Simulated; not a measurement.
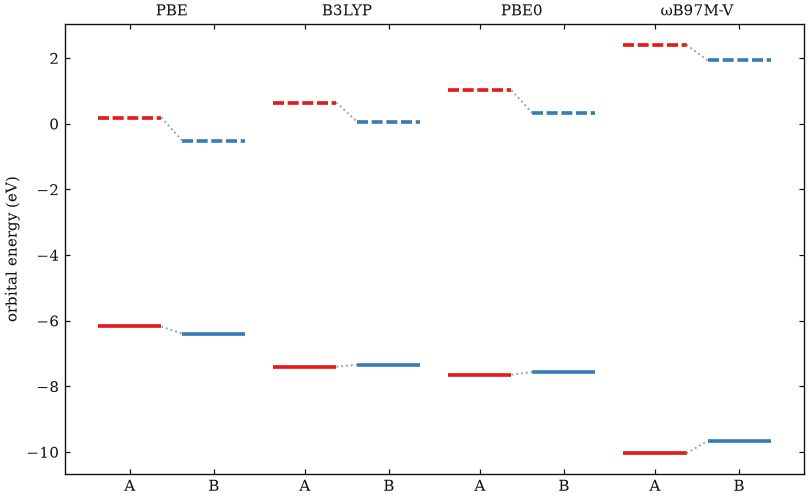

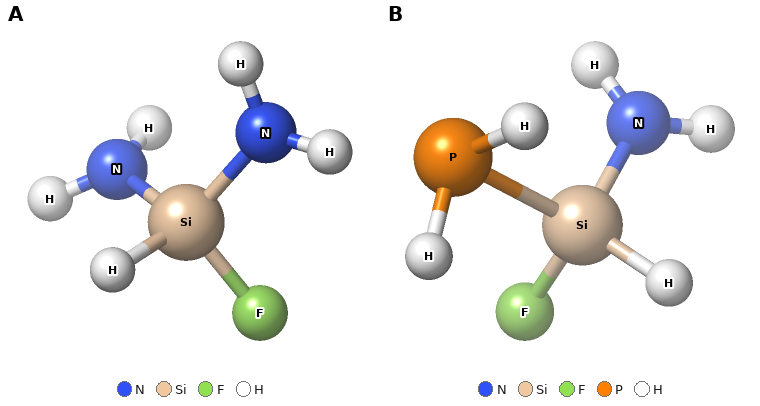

One change: A, SiN₂H₅F (SMILES N[SiH](N)F), becomes B, SiPNH₅F (SMILES N[Si@H](F)P). NH₂ on Si is replaced by PH₂. HOMO (solid) and LUMO (dashed) computed in def2-TZVPP at PBE0-D4/def2-TZVP geometries, both minima by their frequencies, gas phase. Empty levels above zero depend strongly on the basis.

### What does the change do to HOMO and LUMO?

PBE: the HOMO falls by 0.22 eV, the LUMO falls by 0.70 eV, and the separation goes from 6.36 to 5.88 eV. B3LYP: the HOMO rises by 0.06 eV, the LUMO falls by 0.60 eV, and the separation goes from 8.05 to 7.39 eV. PBE0: the HOMO rises by 0.09 eV, the LUMO falls by 0.70 eV, and the separation goes from 8.67 to 7.88 eV. ωB97M-V: the HOMO rises by 0.38 eV, the LUMO falls by 0.47 eV, and the separation goes from 12.45 to 11.59 eV.

### Do the functionals agree on the effect?

Not on every direction; the HOMO shift lies between −0.22 and 0.38 eV and the LUMO shift between −0.70 and −0.47 eV, while the separations themselves differ by up to 6.1 eV between functionals.
